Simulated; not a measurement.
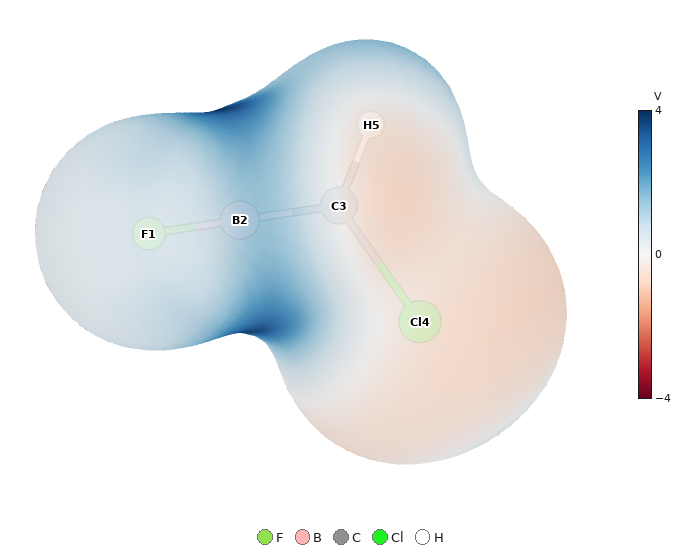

CHBClF. The electrostatic potential painted on the density surface at 0.004 e/bohr³, seen at a tilt; red is negative and blue positive.

Geometry: PBE0-D4/def2-TZVP.

Level of theory: RKS PBE0-D4/def2-TZVPP.

```tsv
atom	x (Å)	y (Å)	z (Å)
F	-0.9155	-1.1132	1.5995
B	-0.3181	-0.5012	0.6496
C	0.3289	0.1632	-0.3807
Cl	-0.3583	1.6106	-1.0501
H	1.2630	-0.1594	-0.8182
```

> Where is the surface potential most negative and most positive?

The most negative region (about −0.8 V, or −18 kcal/mol for a unit charge) lies over the π face of C3, the most positive (about +3.8 V, or +88 kcal/mol for a unit charge) over B2. Cl4 shows a σ-hole: about +0.8 V, or +18 kcal/mol for a unit charge at the tip opposite its bond, against about −0.6 V, or −14 kcal/mol for a unit charge on its flanks.

Run time: the PBE0-D4/def2-TZVPP run behind this (5 atoms in its input) took 3 s of wall time on 2 threads of Arm Neoverse N1. Command: `dft run in.yaml --threads 2 --pin off --events-out ev --progress --plain --max-ram 4352MiB`. The host was shared, and the program was a development build.
